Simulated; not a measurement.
**BiB: single-point calculation**

BiB (8 atoms in the cell), computed with DFT, PBE with spin-orbit coupling, plane waves, PAW.

The structure was built on a prototype by a generator. The geometry comes from this level: r2SCAN.

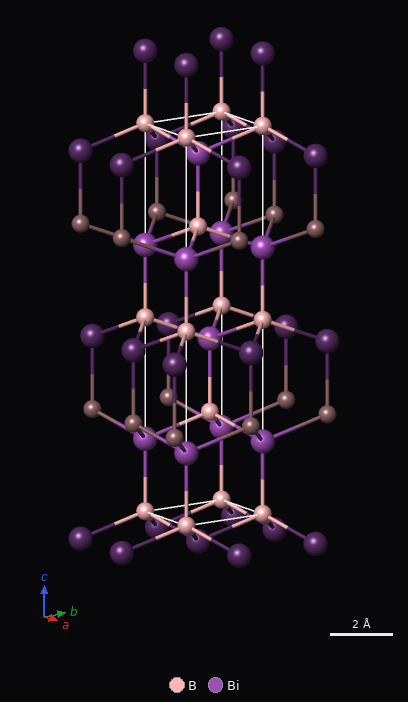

The structure (ball-and-stick view of the cell of the calculation, seen slightly off an axis; neighbours outside the cell are drawn fainter). An atom can appear more than once, as a periodic image. Near neighbours in the periodic cell (some may lie outside the picture): B has 4 Bi at 2.37 to 2.39 Å; Bi has 4 B at 2.37 to 2.39 Å.

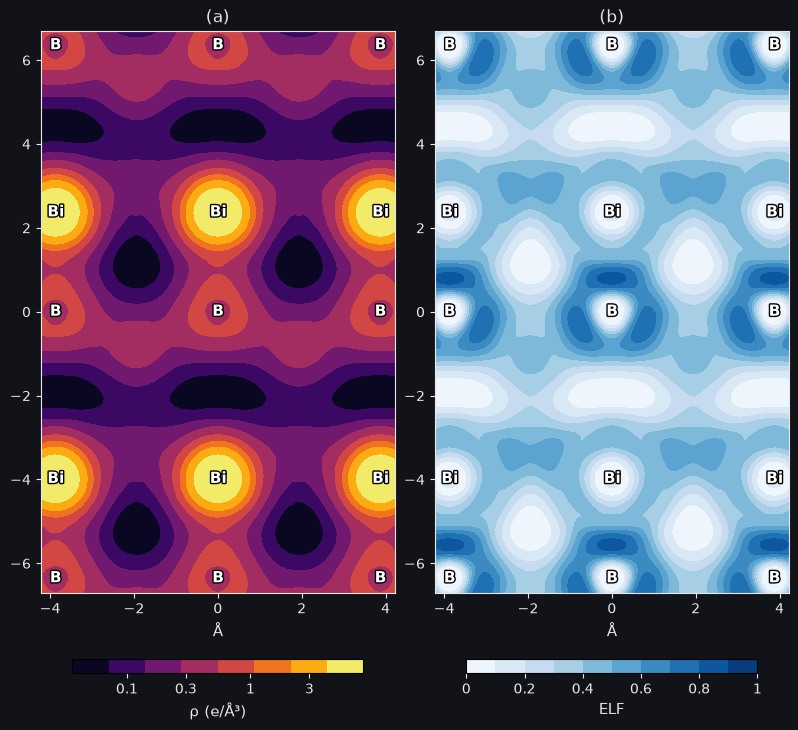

(a) valence charge density (pseudo); (b) ELF on the (100) plane of the conventional cell. Atoms in the plane: B and Bi. Bi–B (2.37 Å): the density is about 0.59 e/Å³ at the midpoint, with its minimum of 0.53 e/Å³ about 1.4 Å from Bi; the ELF is about 0.55 at the midpoint. Away from the nuclei the density in this plane falls to 0.04 e/Å³ at its lowest. In a PAW calculation such maps are meaningful between the atoms, not at the nuclei.

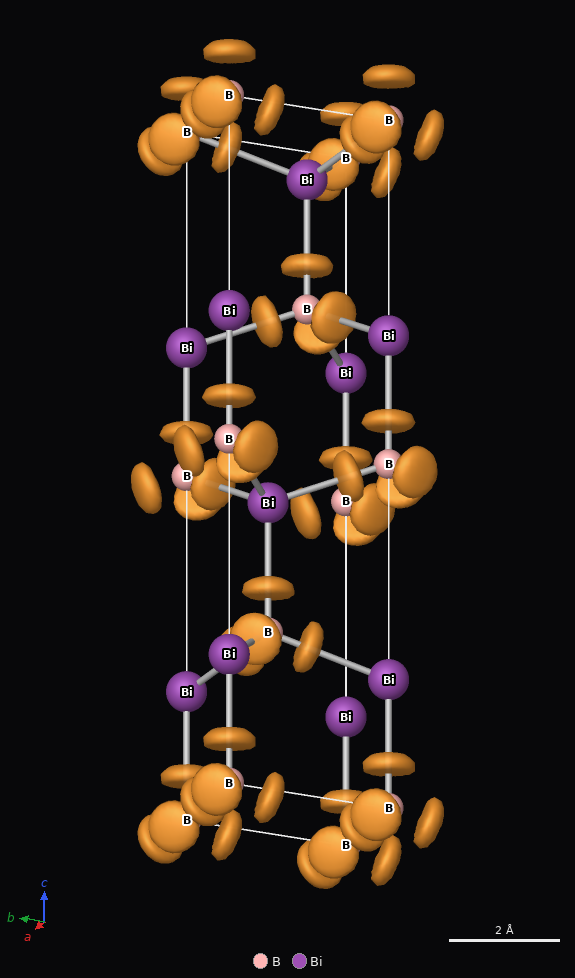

Isosurface of the ELF at 0.75 (orange), seen at an oblique angle. Core shells and regions of very low density are left out. Sticks mark near contacts. The outline is the cell set on symmetry axes. Values along the shortest contacts: Bi–B (2.37 Å): the ELF is about 0.55 at the midpoint.

The input and output of the run follow.

## Input
```yaml
crystal:
  lattice:
    - [3.8734501216, 0.0, 0.0]
    - [-1.9367250608, 3.3545062056, 0.0]
    - [0.0, 0.0, 12.7116731575]
  atoms:
    - { symbol: B, position: [0.0, 0.0, 0.0006693825] }
    - { symbol: B, position: [0.3333333333, 0.6666666667, 0.2494353199] }
    - { symbol: B, position: [0.0, 0.0, 0.5006693825] }
    - { symbol: B, position: [0.6666666667, 0.3333333333, 0.7494353199] }
    - { symbol: Bi, position: [0.0, 0.0, 0.1870769989] }
    - { symbol: Bi, position: [0.3333333333, 0.6666666667, 0.4378182986] }
    - { symbol: Bi, position: [0.0, 0.0, 0.6870769989] }
    - { symbol: Bi, position: [0.6666666667, 0.3333333333, 0.9378182986] }
kpoints:
  mp_grid: { grid: [12, 12, 2] }
  band_path:
    path:
      - [0.0, 0.0, 0.0]
      - [0.5, 0.0, 0.0]
      - [0.3333333333, 0.3333333333, 0.0]
      - [0.0, 0.0, 0.5]
      - [0.5, 0.0, 0.5]
      - [0.3333333333, 0.3333333333, 0.5]
      - [0.0, 0.0, -0.061198]
    npoints: 1
hamiltonian:
  xc: pbe
scf:
  occupations: { method: fermi_dirac, width: 0.02 }
  n_extra_bands: 12
magnetization:
  noncollinear: true
  spin_orbit: true
output:
  forces: true
  stress: true
  eigenvalues: true
  write_density: true
  write_potential: true
  elf: true
  volumetric_format: npy
```

## Output
```
scf.n_extra_bands = 12 over 72 filled bands (N_el = 72.0): the run solves 84 bands
Engine: dft, x86_64-unknown-linux-gnu
Pseudopotentials: kind: paw_fr
Pseudopotential: B, paw_fr, valence charge 3, recommended cutoff 420 eV (normal), B.paw#standard-fr
Pseudopotential: Bi, paw_fr, valence charge 15, recommended cutoff 420 eV (normal), Bi.paw#standard-fr
Functional definition: PBE
  parameter kappa = 0.804
  parameter beta = 0.06672455060314922
  exchange = pbe_x(kappa = kappa, mu = beta*pi^2/3)
  correlation = pbe_c(beta = beta)
non-collinear run that drives no moment, with spin-orbit: no starting moment large enough to seed its density (crystal.atoms[].spin), no starting occupations that ask for one, no magnetisation constraint and no magnetic field, so the semilocal B_xc is pinned to zero
Crystal: 8 atoms, lattice volume = 165.169 Å³
Basis set: ecut = 420 eV, 3259 PW (Γ), exchange–correlation on 54×54×180 points (8 copies of the dense FFT grid, shifted against one another)
Bands: 84, of which v1, the nominal top of the filled ones, is band 72 counted from 1 (71 counted from 0)
Symmetry: 12 space group operations + 12 with time reversal
Magnetic group: BNS 186.204 (UNI 1434), of the structure as read, at distance tolerance 5.5e-5 Å
k-points: 38 of 288
Projection manifold: j_resolved (fully-relativistic pseudo-atomic orbitals)
Non-local potential: B, projectors of the file, l = 0: 2, l = 1: 4, l = 2: 2
Non-local potential: Bi, projectors of the file, l = 0: 2, l = 1: 4, l = 2: 4, l = 3: 4
PAW form: soft (Blöchl's): semilocal exchange-correlation on the pseudo side does not see the compensation charge
PAW one-centre angular grid: B, 110 points (default); XC on 64 Gauss nodes
PAW one-centre angular grid: Bi, 590 points (default); XC on 96 Gauss nodes
Initial density: superposition of atomic densities (chi_scale 0.1, normalization cell, long waves kept (reshape's long-wave potential 0.00 eV rms))
Initial wavefunctions: pseudopotential atomic-orbital guess
Functional: x = pbe(κ = 0.804, μ = 0.2195149727645171), c = pbe(β = 0.06672455060314922)
SCF iter   1: F=—  HF=-50372.883947 eV  |F-HF|=—  |Δ(HF+E_count)|=         —  Δρ=5.44e-2  dr2=8.98e0  dr2_m=0.00e0 (ungated)  ethr=3.10e-3  |M|=0.00e0 ∫|m|=0.00e0 μB  |m|>n=0.0e0 m-floor=0.0e0 τ_xc=0.0e0  β_m=0.30  ⟨swp⟩=6.7  Hψ=16119  notcnv=0
preconditioner: auto → Resta (q_TF=auto, 2.376 Å⁻¹)  ε∞=3.1  [insulator: Δε(μ)=0.297 eV  Ē_g=16.874 eV  σ=0.020 eV  W_gap=1.00  n_scr=38 (ndim 8)  ℏωp=24.5 eV  f_vac=0.000  D(μ)=0.00/eV (n_scr^D=0)  ε∞_Penn≈3.1]
spin=Noncollinear: Resta preconditioning applied to the charge; magnetization (m_x, m_y, m_z) channels mix plain (no charge-response kernel on spin).
SCF iter   2: F=—  HF=-50371.013760 eV  |F-HF|=—  |Δ(HF+E_count)|=    1.87e0  Δρ=3.05e-2  dr2=2.63e0  dr2_m=0.00e0 (ungated)  ethr=3.10e-3  |M|=0.00e0 ∫|m|=0.00e0 μB  |m|>n=0.0e0 m-floor=0.0e0 τ_xc=0.0e0  β_m=0.47  ⟨swp⟩=3.0  Hψ=5084  notcnv=0  defer=195
SCF iter   3: F=—  HF=-50370.345923 eV  |F-HF|=—  |Δ(HF+E_count)|=   6.68e-1  Δρ=8.90e-3  dr2=1.40e-1  dr2_m=0.00e0 (ungated)  ethr=3.10e-3  |M|=0.00e0 ∫|m|=0.00e0 μB  |m|>n=0.0e0 m-floor=0.0e0 τ_xc=0.0e0  β_m=0.73  ⟨swp⟩=3.0  Hψ=4539  notcnv=0  defer=195
SCF iter   4: F=—  HF=-50370.347666 eV  |F-HF|=—  |Δ(HF+E_count)|=   1.74e-3  Δρ=1.61e-3  dr2=5.41e-3  dr2_m=0.00e0 (ungated)  ethr=1.94e-4  |M|=0.00e0 ∫|m|=0.00e0 μB  |m|>n=0.0e0 m-floor=0.0e0 τ_xc=0.0e0  β_m=0.86  ⟨swp⟩=2.6  Hψ=4709  notcnv=0  defer=197
SCF iter   5: F=—  HF=-50370.349531 eV  |F-HF|=—  |Δ(HF+E_count)|=   1.86e-3  Δρ=3.18e-4  dr2=1.84e-4  dr2_m=0.00e0 (ungated)  ethr=7.52e-6  |M|=0.00e0 ∫|m|=0.00e0 μB  |m|>n=0.0e0 m-floor=0.0e0 τ_xc=0.0e0  β_m=0.93  ⟨swp⟩=2.1  Hψ=4467  notcnv=0  defer=197
SCF iter   6: F=—  HF=-50370.349877 eV  |F-HF|=—  |Δ(HF+E_count)|=   3.46e-4  Δρ=1.11e-4  dr2=1.99e-5  dr2_m=0.00e0 (ungated)  ethr=2.56e-7  |M|=0.00e0 ∫|m|=0.00e0 μB  |m|>n=0.0e0 m-floor=0.0e0 τ_xc=0.0e0  β_m=0.86  ⟨swp⟩=2.0  Hψ=5737  notcnv=0  defer=197
SCF iter   7: F=—  HF=-50370.349927 eV  |F-HF|=—  |Δ(HF+E_count)|=   4.98e-5  Δρ=2.44e-5  dr2=1.60e-6  dr2_m=0.00e0 (ungated)  ethr=2.77e-8  |M|=0.00e0 ∫|m|=0.00e0 μB  |m|>n=0.0e0 m-floor=0.0e0 τ_xc=0.0e0  β_m=0.93  ⟨swp⟩=2.0  Hψ=5844  notcnv=0  defer=197
SCF iter   8: F=—  HF=-50370.349929 eV  |F-HF|=—  |Δ(HF+E_count)|=   1.78e-6  Δρ=1.38e-5  dr2=8.42e-7  dr2_m=0.00e0 (ungated)  ethr=2.22e-9  |M|=0.00e0 ∫|m|=0.00e0 μB  |m|>n=0.0e0 m-floor=0.0e0 τ_xc=0.0e0  β_m=0.80  ⟨swp⟩=3.0  Hψ=6874  notcnv=0  defer=197
SCF iter   9: F=-50370.349929 eV  HF=-50370.349929 eV  |F-HF|=1.11e-8  |Δ(HF+E_count)|=   1.90e-8  Δρ=3.86e-6  dr2=3.29e-8  dr2_m=0.00e0 (ungated)  ethr=1.39e-10  |M|=0.00e0 ∫|m|=0.00e0 μB  |m|>n=0.0e0 m-floor=0.0e0 τ_xc=0.0e0  ⟨swp⟩=17.8  Hψ=27575  notcnv=0
SCF 1 converged in 9 iterations: F = -50370.349929 eV  dr2 = 3.29e-8
  greatest PAW one-centre occupation: 0.986 electrons in one spin orbital (limit 2), on the Bi atom at site 7 (counted from 0), in its partial waves of l = 2
NSCF: frozen V_eff on 7 k-points
SCF converged after 9 iterations
Magnetization: |M| = 0.0000 μB,  M = (+0.0000, +0.0000, +0.0000) μB
Absolute magnetization: 0.0000 μB (∫|m|)
  site 0: m = (+0.0000, +0.0000, +0.0000) μB, |m| = 0.0000 μB  (R = 0.98 Å)
  site 1: m = (+0.0000, +0.0000, +0.0000) μB, |m| = 0.0000 μB  (R = 0.98 Å)
  site 2: m = (+0.0000, +0.0000, +0.0000) μB, |m| = 0.0000 μB  (R = 0.98 Å)
  site 3: m = (+0.0000, +0.0000, +0.0000) μB, |m| = 0.0000 μB  (R = 0.98 Å)
  site 4: m = (+0.0000, +0.0000, +0.0000) μB, |m| = 0.0000 μB  (R = 0.98 Å)
  site 5: m = (+0.0000, +0.0000, +0.0000) μB, |m| = 0.0000 μB  (R = 0.98 Å)
  site 6: m = (+0.0000, +0.0000, +0.0000) μB, |m| = 0.0000 μB  (R = 0.98 Å)
  site 7: m = (+0.0000, +0.0000, +0.0000) μB, |m| = 0.0000 μB  (R = 0.98 Å)
Free energy (F): -50370.349929 eV
Harris-Foulkes:  -50370.349929 eV  (|F-HF|=1.11e-8)
Internal energy: -50370.349839 eV  (E = F + TS)
E sigma→0 (E₀):  -50370.349884 eV
Entropy (-TS):   -0.000090 eV (-0.011 meV/atom)
Fermi energy:    10.849401 eV
--- Per-component energies (eV) ---
  E_band       = -350.499343
  E_kinetic    = 1396.836027
  E_local      = -6208.795934  (includes V_loc(G=0)·N_el)
  E_nonlocal   = 2292.106480
  E_hartree    = 2028.179990
  E_xc         = -724.810715
  E_vxc        = -718.562838  (∫ρ·V_xc dr)
  E_paw        = -43145.580432  (= ΣΔE_a)
  E_vpaw       = -1168.434882  (= ΣTr[D̂ρ^β])
  E_aug_tail   = -0.001537  (compensation charges beyond the density's cutoff)
  E_ewald      = -6008.283718
  E_smearing   = -0.000090  (= −TS)
  E_closure    = 0.000000  (closes the sum)
  Σ components = -50370.349929   (vs F -50370.349929, Δ=0.00e0)
--- Forces (eV/Å), atoms counted from 1 ---
  atom   1  B      0.00000000    -0.00000000    -0.01100080
  atom   2  B     -0.00000000    -0.00000000     0.00307347
  atom   3  B      0.00000000     0.00000000    -0.01100080
  atom   4  B     -0.00000000     0.00000000     0.00307347
  atom   5  Bi     0.00000000     0.00000000     0.01190720
  atom   6  Bi     0.00000000    -0.00000000    -0.00398027
  atom   7  Bi     0.00000000    -0.00000000     0.01190720
  atom   8  Bi    -0.00000000     0.00000000    -0.00398027
  max |Σ_I F_I| component: 8.07e-7 eV/Å
--- Stress (GPa, compression-positive) ---
        1.234524      -0.000000      -0.000000
        0.000000       1.234524      -0.000000
       -0.000000      -0.000000       1.148629
  P = ⅓ Tr σ = 1.2059 GPa (12.059 kbar)
--- Band table (eV; the first three rows and the last of 38) ---
  k-point 0: bands = ["-14.1142", "-14.1142", "-14.1130", "-14.1130", "-14.1109", "-14.1109", "-14.1031", "-14.1031", "-14.1019", "-14.1019", "-14.1010", "-14.1010", "-14.0954", "-14.0954", "-14.0858", "-14.0858", "-11.1853", "-11.1853", "-11.1796", "-11.1796", "-11.1667", "-11.1667", "-11.1636", "-11.1636", "-11.1387", "-11.1387", "-11.1325", "-11.1325", "-11.1308", "-11.1308", "-11.1277", "-11.1277", "-11.1265", "-11.1265", "-11.1094", "-11.1094", "-11.1014", "-11.1014", "-11.0828", "-11.0828", "-3.5071", "-3.5071", "-2.7476", "-2.7476", "-2.7215", "-2.7215", "-1.4311", "-1.4311", "2.7796", "2.7796", "5.6876", "5.6876", "5.7386", "5.7386", "8.3849", "8.3849", "9.0391", "9.0391", "9.0723", "9.0723", "9.2743", "9.2743", "9.4431", "9.4431", "9.8801", "9.8801", "9.9217", "9.9217", "10.7193", "10.7193", "10.8033", "10.8033", "10.8962", "10.8962", "10.9627", "10.9627", "11.2288", "11.2288", "11.5798", "11.5798", "12.4180", "12.4180", "13.6313", "13.6313"]
  k-point 1: bands = ["-14.1137", "-14.1137", "-14.1137", "-14.1137", "-14.1074", "-14.1074", "-14.1074", "-14.1074", "-14.1024", "-14.1024", "-14.1024", "-14.1024", "-14.0892", "-14.0892", "-14.0892", "-14.0892", "-11.1826", "-11.1826", "-11.1826", "-11.1826", "-11.1652", "-11.1652", "-11.1652", "-11.1652", "-11.1357", "-11.1357", "-11.1357", "-11.1357", "-11.1283", "-11.1283", "-11.1283", "-11.1283", "-11.1214", "-11.1214", "-11.1214", "-11.1214", "-11.0892", "-11.0892", "-11.0892", "-11.0892", "-3.3077", "-3.3077", "-3.3077", "-3.3077", "-1.9254", "-1.9254", "-1.9254", "-1.9254", "3.6945", "3.6945", "3.6945", "3.6945", "8.0546", "8.0546", "8.0546", "8.0546", "8.5611", "8.5611", "8.5611", "8.5611", "9.4418", "9.4418", "9.4418", "9.4418", "9.7599", "9.7599", "9.7599", "9.7599", "10.4875", "10.4875", "10.4875", "10.4875", "11.0044", "11.0044", "11.0044", "11.0044", "11.7845", "11.7845", "11.7845", "11.7845", "12.8747", "12.8747", "12.8747", "12.8747"]
  k-point 2: bands = ["-14.1135", "-14.1131", "-14.1123", "-14.1122", "-14.1105", "-14.1094", "-14.1034", "-14.1032", "-14.1010", "-14.1010", "-14.1000", "-14.0988", "-14.0955", "-14.0939", "-14.0878", "-14.0834", "-11.1842", "-11.1825", "-11.1799", "-11.1758", "-11.1666", "-11.1662", "-11.1644", "-11.1582", "-11.1383", "-11.1367", "-11.1317", "-11.1304", "-11.1297", "-11.1287", "-11.1278", "-11.1277", "-11.1263", "-11.1235", "-11.1088", "-11.1086", "-11.1014", "-11.1012", "-11.0840", "-11.0839", "-3.4272", "-3.4271", "-2.6714", "-2.6703", "-2.6459", "-2.6445", "-1.3675", "-1.3632", "2.7960", "2.8676", "5.5830", "5.6334", "5.7506", "5.8008", "7.6944", "8.1201", "8.2639", "8.3527", "8.6901", "8.8512", "8.8644", "8.9240", "8.9784", "9.0830", "9.4541", "9.5314", "9.5839", "9.6357", "9.9797", "10.1883", "10.6138", "10.6225", "11.3615", "11.5254", "11.5640", "11.6142", "11.7276", "11.8429", "11.9985", "12.1972", "12.5607", "12.6469", "13.3980", "13.5718"]
  k-point 37: bands = ["-14.1036", "-14.1036", "-14.1000", "-14.1000", "-14.0997", "-14.0997", "-14.0932", "-14.0932", "-14.0895", "-14.0895", "-14.0892", "-14.0892", "-14.0803", "-14.0803", "-14.0742", "-14.0742", "-11.1737", "-11.1737", "-11.1509", "-11.1509", "-11.1496", "-11.1496", "-11.1395", "-11.1395", "-11.1240", "-11.1240", "-11.1166", "-11.1166", "-11.1140", "-11.1140", "-11.1077", "-11.1077", "-11.1069", "-11.1069", "-11.0904", "-11.0904", "-11.0874", "-11.0874", "-11.0867", "-11.0867", "-0.7491", "-0.7491", "-0.7400", "-0.7400", "-0.7269", "-0.7269", "-0.7170", "-0.7170", "2.8714", "2.8714", "2.9885", "2.9885", "3.3086", "3.3086", "3.3822", "3.3822", "5.0919", "5.0919", "5.1368", "5.1368", "6.1441", "6.1441", "6.2114", "6.2114", "7.3643", "7.3643", "7.4575", "7.4575", "7.8518", "7.8518", "7.9269", "7.9269", "12.0598", "12.0598", "12.1425", "12.1425", "13.0902", "13.0902", "13.1985", "13.1985", "14.2780", "14.2780", "14.2816", "14.2816"]
```

## Summary

```json
{"quantity": "outcome", "value": "converged"}
{"quantity": "space group (tolerance 0.01 Å)", "value": "P6₃mc (186)"}
{"quantity": "electrons treated", "value": "72"}
{"quantity": "free energy", "value": "−50370.3499 eV"}
{"quantity": "Fermi energy", "value": "10.849 eV"}
{"quantity": "band gap", "value": "0.09 eV"}
{"quantity": "net moment of the cell", "value": "0.00 μB"}
{"quantity": "integrated absolute moment", "value": "0.00 μB"}
{"quantity": "pressure", "value": "1.21 GPa"}
{"quantity": "largest force (length of the vector)", "value": "0.012 eV/Å"}
{"quantity": "hardware", "value": "1 × NVIDIA H100 80GB HBM3, 2 threads of AMD EPYC (Zen 3), 1656 GiB of memory available, shared host"}
{"quantity": "wall time", "value": "11 s (CPU time 12 s)"}
{"quantity": "peak memory", "value": "1.4 GiB"}
```
